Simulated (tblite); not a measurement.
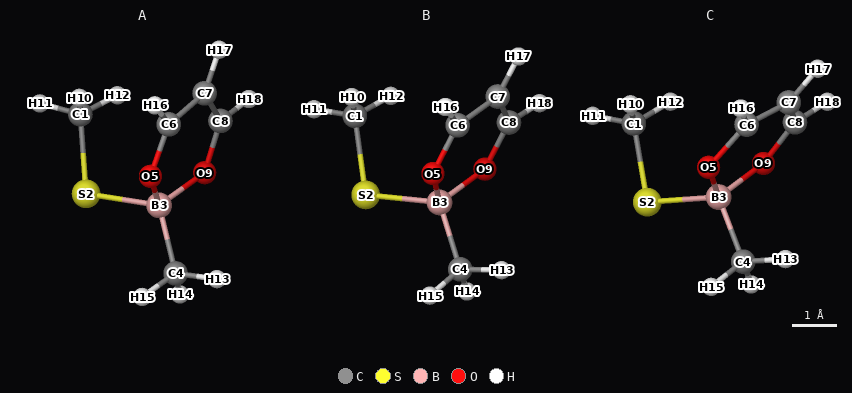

3 geometries from one relaxation of C₅H₉BO₂S, in shuffled order. A ball-and-stick model, seen at a tilt.

Level of theory: tblite 0.8.0, GFN2-xTB geometry optimisation, gas phase. 

Put them in the order of the run, from the start to the converged end.

Answer. C, B, A. They are steps 0, 30, 69, at +78.2 kJ/mol, +7.16 kJ/mol relative to the last. The energy falls by 78.2 kJ/mol in 69 geometry steps. The atom that moves furthest after the best rigid fit is H17 (0.93 Å). Largest moves by element: H 0.93 Å, C 0.51 Å, O 0.33 Å, B 0.29 Å, S 0.27 Å. Among the contacts that change: O5–C6 1.400 → 1.276 Å, C7–C8 1.478 → 1.389 Å, C6–C7 1.328 → 1.389 Å, S2–B3 1.889 → 1.932 Å. Bond angles that change, for instance: O5–C6–H16 120.2° → 115.1°, C1–S2–B3 96.7° → 101.5°, S2–B3–O5 109.9° → 105.1°. Among other motions, torsion angles change about B3–O5 by about 35°, B3–O9 by about 30°. The run took 0.57 s on 1 thread of Arm Neoverse V1 (shared host).
